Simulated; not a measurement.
# Geometry relaxation of Al$_{5}$P$_{4}$ (part 1 of 3)

System: Al$_{5}$P$_{4}$ (slab, 9 atoms in the cell).
Method: DFT PBE+D3(BJ), scalar-relativistic, plane waves, PAW, PAW set soft_1, spin-polarised.

The input holds or restrains some coordinates. Forces given for the steps count only the free coordinates.

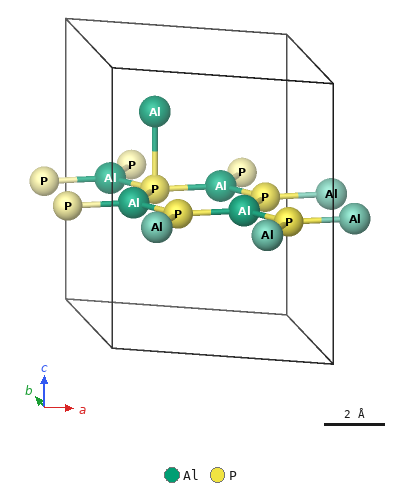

The starting structure (ball-and-stick view of the cell of the calculation, with the vacuum cut short, seen slightly off an axis; neighbours outside the cell are drawn fainter). An atom can appear more than once, as a periodic image.

## The input
```yaml
crystal:
  lattice:
    - [7.8526112915, -1.0e-10, 0.0]
    - [-3.9263056457, 6.8005608646, 0.0]
    - [0.0, 0.0, 15.5087508995]
  atoms:
    - { symbol: Al, position: [0.1666666667, 0.3333333333, 0.2584831574] }
    - { symbol: Al, position: [0.1666666667, 0.8333333333, 0.2584831574] }
    - { symbol: Al, position: [0.6666666667, 0.3333333333, 0.2584831574] }
    - { symbol: Al, position: [0.6666666667, 0.8333333333, 0.2584831574] }
    - { symbol: P, position: [0.3333333333, 0.1666666667, 0.2579189018] }
    - { symbol: P, position: [0.3333333333, 0.6666666667, 0.2579189018] }
    - { symbol: P, position: [0.8333333333, 0.1666666667, 0.2579189018] }
    - { symbol: P, position: [0.8333333333, 0.6666666667, 0.2579189018] }
    - { symbol: Al, position: [0.3333333333, 0.6666666667, 0.4306347539], spin: 1.0 }
basis:
  ecutwfc: 420
kpoints:
  mp_grid: { grid: [6, 6, 1] }
hamiltonian:
  xc: pbe
  pseudopotentials: { kind: paw, paw: { folder: soft_1 } }
  dispersion: d3bj
scf:
  occupations: { method: gaussian, width: 0.05 }
output:
  forces: true
  eigenvalues: true
  populations: true
  write_density: true
  write_potential: true
  elf: true
  volumetric_format: npy
magnetization:
  spin_polarized: true
relax:
  adjacent_minimum: "off"
  f_tol: 0.025
  max_steps: 16
  constraints: [{ sites: [0, 1, 2, 3, 4, 5, 6, 7] }, { sites: [8], fix: xy }]
efield:
  axis: 3
  dipole_correction: true
  ramp_width: 0.04
```

Command:
```bash
dft run input.yaml --threads 1 --pin off --max-ram 3072MiB --backend cpu --events-out ev --progress --plain --runs-dir out
```

## What the program printed
```
Engine: dft, aarch64-unknown-linux-gnu
Pseudopotentials: kind: paw
Pseudopotential: Al, paw, valence charge 3, recommended cutoff 420 eV (normal), [file]
Pseudopotential: P, paw, valence charge 5, recommended cutoff 420 eV (normal), [file]
Functional definition: PBE
  parameter kappa = 0.804
  parameter beta = 0.06672455060314922
  exchange = pbe_x(kappa = kappa, mu = beta*pi^2/3)
  correlation = pbe_c(beta = beta)
Crystal: 9 atoms, lattice volume = 828.201 Å³
Basis set: ecut = 420 eV, 16149 PW (Γ), exchange–correlation on 108×108×216 points (8 copies of the dense FFT grid, shifted against one another)
Bands: 27, of which v1, the nominal top of the filled ones, is band 18 counted from 1 (17 counted from 0)
Symmetry: 6 space group operations
k-points: 7 of 36 (time reversal used)
Non-local potential: Al, projectors of the file, l = 0: 2, l = 1: 2, l = 2: 1
Non-local potential: P, projectors of the file, l = 0: 2, l = 1: 2, l = 2: 1
PAW form: soft (Blöchl's): semilocal exchange-correlation on the pseudo side does not see the compensation charge
PAW one-centre angular grid: Al, 110 points (default); XC on 64 Gauss nodes
PAW one-centre angular grid: P, 110 points (default); XC on 64 Gauss nodes
Initial density: superposition of atomic densities (neutral atoms: chi_scale 0, normalization atom)
Starting moments: Σ|m| = 1 μB on 1 of 9 sites
Initial wavefunctions: pseudopotential atomic-orbital guess
Functional: x = pbe(κ = 0.804, μ = 0.2195149727645171), c = pbe(β = 0.06672455060314922)
SCF iter   1: F=—  HF=-5712.579059 eV  |F-HF|=—  |Δ(HF+E_count)|=         —  Δρ=1.22e-2 (↑1.22e-2 ↓1.20e-2)  dr2=9.69e0  dr2_m=4.33e-2  M=0.563 μB ∫|m|=0.585 μB  β_m=0.30  ethr=3.10e-3  p=-0.000 e·Å  D=-7.49e-8 V/Å  ΔV_dip=0.00 eV  dr2_dipole=1.28e-1  V_vac-E_F(+/−)=4.59/4.59 eV  ⟨swp⟩=9.9  Hψ=2693  notcnv=0
efield: sawtooth ramp at fractional position 0.8243 (placed from the atoms, in the widest stretch of the axis that holds none; the zero of the levels goes with the place), width 0.0400; the density the first Hamiltonian is built on has a dipole p = -0.000 e·Å; the dipole correction subtracts the counter field D = -7.49e-8 V/Å, which shifts the + side's vacuum level by +0.00 eV against the − side's; the planar-averaged density in the ramp window peaks in size at 4.6e-6 e/Å³
preconditioner: auto → LDOS  [metal: Δε(μ)=0.037 eV  Ē_g=6.159 eV  σ=0.050 eV  W_gap=0.40  n_scr=54 (ndim 8)  ℏωp=6.7 eV  f_vac=0.570  D(μ)=7.67/eV (n_scr^D=36)]
spin=Collinear: LDOS preconditioning applied to the charge; magnetization (m = ρ↑ − ρ↓) channel mixes plain (no charge-response kernel on spin).
SCF iter   2: F=—  HF=-5711.245296 eV  |F-HF|=—  |Δ(HF+E_count)|=    1.33e0  Δρ=8.47e-3 (↑8.47e-3 ↓8.45e-3)  dr2=4.78e0  dr2_m=2.02e-2  M=0.782 μB ∫|m|=0.797 μB  β_m=0.30  ethr=3.10e-3  p=-0.025 e·Å  D=-5.56e-3 V/Å  ΔV_dip=0.09 eV  dr2_dipole=7.88e-2  V_vac-E_F(+/−)=4.30/4.22 eV  ⟨swp⟩=2.6  Hψ=781  notcnv=0  defer=43  κ⁻¹=1.0e0(r=1)
SCF iter   3: F=—  HF=-5709.914619 eV  |F-HF|=—  |Δ(HF+E_count)|=    1.33e0  Δρ=2.74e-3 (↑2.74e-3 ↓2.63e-3)  dr2=3.58e-1  dr2_m=8.86e-3  M=0.891 μB ∫|m|=0.917 μB  β_m=0.30  ethr=3.10e-3  p=-0.076 e·Å  D=-1.66e-2 V/Å  ΔV_dip=0.26 eV  dr2_dipole=3.62e-2  V_vac-E_F(+/−)=3.77/3.51 eV  ⟨swp⟩=3.6  Hψ=823  notcnv=0  defer=43  κ⁻¹=5.0e-3(r=2)
SCF iter   4: F=—  HF=-5709.943080 eV  |F-HF|=—  |Δ(HF+E_count)|=   2.85e-2  Δρ=2.24e-3 (↑2.24e-3 ↓2.15e-3)  dr2=2.43e-1  dr2_m=5.05e-3  M=0.925 μB ∫|m|=0.952 μB  β_m=0.30  ethr=1.02e-3  p=-0.074 e·Å  D=-1.63e-2 V/Å  ΔV_dip=0.25 eV  dr2_dipole=2.95e-2  V_vac-E_F(+/−)=3.74/3.49 eV  ⟨swp⟩=1.3  Hψ=488  notcnv=0  defer=40  κ⁻¹=2.0e-3(r=3)
SCF iter   5: F=—  HF=-5709.998573 eV  |F-HF|=—  |Δ(HF+E_count)|=   5.55e-2  Δρ=9.29e-4 (↑9.29e-4 ↓8.76e-4)  dr2=5.07e-2  dr2_m=2.95e-3  M=0.963 μB ∫|m|=0.996 μB  β_m=0.30  ethr=6.93e-4  p=-0.052 e·Å  D=-1.13e-2 V/Å  ΔV_dip=0.17 eV  dr2_dipole=7.05e-3  V_vac-E_F(+/−)=3.70/3.53 eV  ⟨swp⟩=2.4  Hψ=595  notcnv=0  defer=41  κ⁻¹=7.6e-5(r=4)
SCF iter   6: F=—  HF=-5710.004278 eV  |F-HF|=—  |Δ(HF+E_count)|=   5.70e-3  Δρ=7.31e-4 (↑7.31e-4 ↓6.00e-4)  dr2=3.23e-2  dr2_m=1.82e-3  M=0.987 μB ∫|m|=1.028 μB  β_m=0.30  ethr=1.45e-4  p=-0.045 e·Å  D=-9.91e-3 V/Å  ΔV_dip=0.15 eV  dr2_dipole=5.64e-3  V_vac-E_F(+/−)=3.69/3.54 eV  ⟨swp⟩=2.7  Hψ=611  notcnv=0  defer=44  κ⁻¹=4.5e-5(r=5)
SCF iter   7: F=—  HF=-5710.008540 eV  |F-HF|=—  |Δ(HF+E_count)|=   4.26e-3  Δρ=6.31e-4 (↑6.31e-4 ↓5.18e-4)  dr2=3.00e-2  dr2_m=1.13e-3  M=0.996 μB ∫|m|=1.043 μB  β_m=0.30  ethr=9.24e-5  p=-0.044 e·Å  D=-9.57e-3 V/Å  ΔV_dip=0.15 eV  dr2_dipole=5.28e-3  V_vac-E_F(+/−)=3.70/3.55 eV  ⟨swp⟩=1.0  Hψ=334  notcnv=0  defer=44  κ⁻¹=2.2e-6(r=6)
SCF iter   8: F=—  HF=-5710.009146 eV  |F-HF|=—  |Δ(HF+E_count)|=   6.06e-4  Δρ=5.15e-4 (↑5.15e-4 ↓4.20e-4)  dr2=1.36e-2  dr2_m=6.74e-4  M=0.999 μB ∫|m|=1.053 μB  β_m=1.00  ethr=8.57e-5  p=-0.034 e·Å  D=-7.37e-3 V/Å  ΔV_dip=0.11 eV  dr2_dipole=1.90e-3  V_vac-E_F(+/−)=3.69/3.58 eV  ⟨swp⟩=2.0  Hψ=375  notcnv=0  defer=44  κ⁻¹=1.0e-6(r=7)
SCF iter   9: F=—  HF=-5710.012680 eV  |F-HF|=—  |Δ(HF+E_count)|=   3.53e-3  Δρ=2.17e-4 (↑1.85e-4 ↓2.17e-4)  dr2=2.74e-3  dr2_m=8.80e-5  M=1.000 μB ∫|m|=1.075 μB  β_m=0.30  ethr=3.88e-5  p=-0.023 e·Å  D=-4.98e-3 V/Å  ΔV_dip=0.08 eV  dr2_dipole=3.97e-4  V_vac-E_F(+/−)=3.72/3.65 eV  ⟨swp⟩=2.1  Hψ=636  notcnv=0  defer=47  κ⁻¹=9.9e-7(r=8)
SCF iter  10: F=—  HF=-5710.013090 eV  |F-HF|=—  |Δ(HF+E_count)|=   4.10e-4  Δρ=1.31e-4 (↑1.09e-4 ↓1.31e-4)  dr2=4.30e-4  dr2_m=6.37e-5  M=1.000 μB ∫|m|=1.077 μB  β_m=1.00  ethr=7.84e-6  p=-0.017 e·Å  D=-3.64e-3 V/Å  ΔV_dip=0.06 eV  dr2_dipole=2.65e-5  V_vac-E_F(+/−)=3.72/3.66 eV  ⟨swp⟩=2.5  Hψ=549  notcnv=0  defer=45  κ⁻¹=7.1e-7(r=8)
SCF iter  11: F=—  HF=-5710.013616 eV  |F-HF|=—  |Δ(HF+E_count)|=   5.26e-4  Δρ=5.00e-5 (↑5.00e-5 ↓4.96e-5)  dr2=5.29e-5  dr2_m=9.68e-6  M=1.000 μB ∫|m|=1.083 μB  β_m=1.00  ethr=1.23e-6  p=-0.014 e·Å  D=-3.13e-3 V/Å  ΔV_dip=0.05 eV  dr2_dipole=5.14e-8  V_vac-E_F(+/−)=3.72/3.67 eV  ⟨swp⟩=2.6  Hψ=635  notcnv=0  defer=41  κ⁻¹=1.4e-5(r=8)
SCF iter  12: F=—  HF=-5710.013721 eV  |F-HF|=—  |Δ(HF+E_count)|=   1.05e-4  Δρ=2.44e-5 (↑2.44e-5 ↓2.43e-5)  dr2=2.95e-5  dr2_m=1.31e-6  M=1.000 μB ∫|m|=1.085 μB  β_m=0.30  ethr=1.51e-7  p=-0.015 e·Å  D=-3.21e-3 V/Å  ΔV_dip=0.05 eV  dr2_dipole=1.62e-6  V_vac-E_F(+/−)=3.72/3.67 eV  ⟨swp⟩=2.7  Hψ=620  notcnv=0  defer=41  κ⁻¹=1.9e-5(r=8)
iter 13 did not close the SCF: its close was put off for a magnetic moment that had not settled (scf_convergence_deferred on its scf_iter line)
SCF iter  13: F=-5710.013732 eV  HF=-5710.013731 eV  |F-HF|=6.11e-7  |Δ(HF+E_count)|=   9.97e-6  Δρ=1.30e-5 (↑1.28e-5 ↓1.30e-5)  dr2=4.25e-6  dr2_m=8.59e-7  M=1.000 μB ∫|m|=1.085 μB  β_m=1.00  ethr=4.46e-8  p=-0.014 e·Å  D=-3.15e-3 V/Å  ΔV_dip=0.05 eV  dr2_dipole=2.79e-7  V_vac-E_F(+/−)=3.72/3.67 eV  ⟨swp⟩=23.3  Hψ=4457  notcnv=0  κ⁻¹=1.3e-5(r=8)
iter 14 did not close the SCF: its close was put off for a magnetic moment that had not settled (scf_convergence_deferred on its scf_iter line)
SCF iter  14: F=-5710.013736 eV  HF=-5710.013737 eV  |F-HF|=1.52e-6  |Δ(HF+E_count)|=   5.73e-6  Δρ=7.31e-6 (↑7.31e-6 ↓4.96e-6)  dr2=1.28e-6  dr2_m=1.64e-7  M=1.000 μB ∫|m|=1.085 μB  β_m=1.00  ethr=1.21e-8  p=-0.014 e·Å  D=-3.08e-3 V/Å  ΔV_dip=0.05 eV  dr2_dipole=1.72e-7  V_vac-E_F(+/−)=3.72/3.67 eV  ⟨swp⟩=13.4  Hψ=3326  notcnv=0  κ⁻¹=1.3e-5(r=8)
iter 15 did not close the SCF: its close was put off for the mixes of the spin-set hold (scf_convergence_deferred on its scf_iter line)
SCF iter  15: F=—  HF=-5710.013738 eV  |F-HF|=—  |Δ(HF+E_count)|=   4.20e-7  Δρ=2.80e-6 (↑2.80e-6 ↓2.48e-6)  dr2=2.55e-7  dr2_m=1.91e-8  M=1.000 μB ∫|m|=1.085 μB  β_m=1.20  ethr=3.65e-9  p=-0.014 e·Å  D=-3.12e-3 V/Å  ΔV_dip=0.05 eV  dr2_dipole=2.71e-8  V_vac-E_F(+/−)=3.72/3.67 eV  ⟨swp⟩=11.4  Hψ=3011  notcnv=0
Mixer restart at iter 15: flushing history
spin-set hold released at iteration 15 (site moments' squared step at or under half its running peak, from the soft ceiling on): the magnetisation degrees of freedom join the quasi-Newton model from the next iteration; the mixer history was flushed
SCF iter  16: F=-5710.013736 eV  HF=-5710.013737 eV  |F-HF|=6.17e-7  |Δ(HF+E_count)|=   4.81e-7  Δρ=1.66e-6 (↑1.66e-6 ↓1.62e-6)  dr2=1.88e-7  dr2_m=8.86e-10  M=1.000 μB ∫|m|=1.085 μB  ethr=7.29e-10  p=-0.014 e·Å  D=-3.13e-3 V/Å  ΔV_dip=0.05 eV  dr2_dipole=2.63e-8  V_vac-E_F(+/−)=3.72/3.67 eV  ⟨swp⟩=9.4  Hψ=2695  notcnv=0
SCF 1 converged in 16 iterations: F = -5710.013736 eV  dr2 = 1.88e-7
  greatest PAW one-centre occupation: 0.776 electrons in one spin orbital (limit 2), on the P atom at site 5 (counted from 0), in its partial waves of l = 0
relax step   1: F+E_penalty+E_count = -5710.01373644 eV  Δ(F+E_penalty+E_count) = +0.000e0 eV  max|allowed force component| = 3.273e-1 eV/Å  Δτ_max = 0.0000 Å  (16 SCF iters, dr2 threshold 1.56e-5 eV, accepted)
Initial density: handed on by an earlier stage of this run
Starting moments: Σ|m| = 1 μB on 1 of 9 sites; this step starts from the density that it was given
Initial wavefunctions: those handed on with the density
iter 1 solved again at ethr=1.05e-5 eV; its pass at ethr=3.10e-3 eV (dr2=3.68e-3 eV) is discarded
SCF iter   1: F=—  HF=-5710.025771 eV  |F-HF|=—  |Δ(HF+E_count)|=         —  Δρ=1.93e-4 (↑1.64e-4 ↓1.93e-4)  dr2=3.91e-3  dr2_m=4.95e-5  M=1.000 μB ∫|m|=1.089 μB  β_m=1.20  ethr=1.05e-5  p=-0.014 e·Å  D=-3.13e-3 V/Å  ΔV_dip=0.05 eV  dr2_dipole=9.66e-4  V_vac-E_F(+/−)=3.75/3.70 eV  ⟨swp⟩=2.0  Hψ=1310  notcnv=0  defer=45
efield: sawtooth ramp at fractional position 0.8243 (handed on by an earlier solve), width 0.0400; the density the first Hamiltonian is built on has a dipole p = -0.014 e·Å; the dipole correction subtracts the counter field D = -3.13e-3 V/Å, which shifts the + side's vacuum level by +0.05 eV against the − side's; the planar-averaged density in the ramp window peaks in size at 2.0e-6 e/Å³
preconditioner: auto → Resta (q_TF=auto, 1.610 Å⁻¹)  ε∞=2.1  [insulator: Δε(μ)=0.088 eV  Ē_g=6.987 eV  σ=0.050 eV  W_gap=0.73  n_scr=54 (ndim 8)  ℏωp=7.4 eV  f_vac=0.603  D(μ)=4.63/eV (n_scr^D=10)  ε∞_Penn≈2.1  vacuum switching on, ρ_ref=3.5e-3 e/Å³]
spin=Collinear: Resta preconditioning applied to the charge; magnetization (m = ρ↑ − ρ↓) channel mixes plain (no charge-response kernel on spin).
SCF iter   2: F=—  HF=-5710.025134 eV  |F-HF|=—  |Δ(HF+E_count)|=   6.37e-4  Δρ=9.99e-5 (↑9.52e-5 ↓9.99e-5)  dr2=5.20e-4  dr2_m=9.24e-6  M=1.000 μB ∫|m|=1.086 μB  β_m=1.20  ethr=1.05e-5  p=-0.031 e·Å  D=-6.70e-3 V/Å  ΔV_dip=0.10 eV  dr2_dipole=4.29e-6  V_vac-E_F(+/−)=3.77/3.67 eV  ⟨swp⟩=2.0  Hψ=434  notcnv=0  defer=45  κ⁻¹=1.0e0(r=1)
density mixer auto → broyden: gapped, with many states about μ (density of states about μ 0.47 of a free-electron gas's, 54 screened modes)
SCF iter   3: F=—  HF=-5710.025102 eV  |F-HF|=—  |Δ(HF+E_count)|=   3.25e-5  Δρ=5.75e-5 (↑5.75e-5 ↓5.73e-5)  dr2=1.60e-4  dr2_m=5.87e-7  M=1.000 μB ∫|m|=1.086 μB  β_m=1.20  ethr=1.48e-6  p=-0.033 e·Å  D=-7.13e-3 V/Å  ΔV_dip=0.11 eV  dr2_dipole=4.23e-6  V_vac-E_F(+/−)=3.78/3.67 eV  ⟨swp⟩=2.1  Hψ=483  notcnv=0  defer=45  κ⁻¹=2.7e-2(r=2)
SCF iter   4: F=—  HF=-5710.025083 eV  |F-HF|=—  |Δ(HF+E_count)|=   1.92e-5  Δρ=2.56e-5 (↑2.43e-5 ↓2.56e-5)  dr2=2.39e-5  dr2_m=1.87e-7  M=1.000 μB ∫|m|=1.087 μB  β_m=1.20  ethr=4.56e-7  p=-0.031 e·Å  D=-6.80e-3 V/Å  ΔV_dip=0.11 eV  dr2_dipole=1.41e-6  V_vac-E_F(+/−)=3.78/3.68 eV  ⟨swp⟩=2.1  Hψ=506  notcnv=0  defer=45  κ⁻¹=2.8e-3(r=3)
iter 5 did not close the SCF: its close was put off for a magnetic moment that had not settled (scf_convergence_deferred on its scf_iter line)
SCF iter   5: F=-5710.025085 eV  HF=-5710.025084 eV  |F-HF|=5.22e-7  |Δ(HF+E_count)|=   1.40e-6  Δρ=1.15e-5 (↑1.15e-5 ↓1.14e-5)  dr2=5.32e-6  dr2_m=7.14e-8  M=1.000 μB ∫|m|=1.087 μB  β_m=1.20  ethr=1.91e-8  p=-0.032 e·Å  D=-7.00e-3 V/Å  ΔV_dip=0.11 eV  dr2_dipole=1.08e-7  V_vac-E_F(+/−)=3.78/3.67 eV  ⟨swp⟩=21.9  Hψ=4002  notcnv=0  κ⁻¹=1.1e-3(r=4)
iter 6 did not close the SCF: its close was put off for a magnetic moment that had not settled (scf_convergence_deferred on its scf_iter line)
SCF iter   6: F=-5710.025085 eV  HF=-5710.025085 eV  |F-HF|=4.08e-9  |Δ(HF+E_count)|=   1.36e-6  Δρ=3.78e-6 (↑3.37e-6 ↓3.78e-6)  dr2=6.16e-7  dr2_m=1.05e-8  M=1.000 μB ∫|m|=1.087 μB  β_m=1.20  ethr=1.52e-8  p=-0.032 e·Å  D=-6.99e-3 V/Å  ΔV_dip=0.11 eV  dr2_dipole=6.10e-8  V_vac-E_F(+/−)=3.78/3.68 eV  ⟨swp⟩=11.8  Hψ=3103  notcnv=0  κ⁻¹=9.3e-5(r=5)
SCF iter   7: F=-5710.025086 eV  HF=-5710.025086 eV  |F-HF|=4.41e-8  |Δ(HF+E_count)|=   1.50e-7  Δρ=1.85e-6 (↑1.80e-6 ↓1.85e-6)  dr2=1.31e-7  dr2_m=8.19e-10  M=1.000 μB ∫|m|=1.087 μB  ethr=1.76e-9  p=-0.032 e·Å  D=-6.95e-3 V/Å  ΔV_dip=0.11 eV  dr2_dipole=2.76e-9  V_vac-E_F(+/−)=3.78/3.68 eV  ⟨swp⟩=9.6  Hψ=2681  notcnv=0
SCF 2 converged in 7 iterations: F = -5710.025086 eV  dr2 = 1.31e-7
relax step   2: F+E_penalty+E_count = -5710.02508569 eV  Δ(F+E_penalty+E_count) = -1.135e-2 eV  max|allowed force component| = 1.446e-1 eV/Å  Δτ_max = 0.0475 Å  (7 SCF iters, dr2 threshold 6.70e-6 eV, accepted)
```

The PBE+D3(BJ) relaxation behind this (9 atoms in its input) took 2.7 min of wall time on one thread of Arm Neoverse V2, with a peak memory of 0.91 GiB. The host was shared, so the time is rough. The program was a development build.
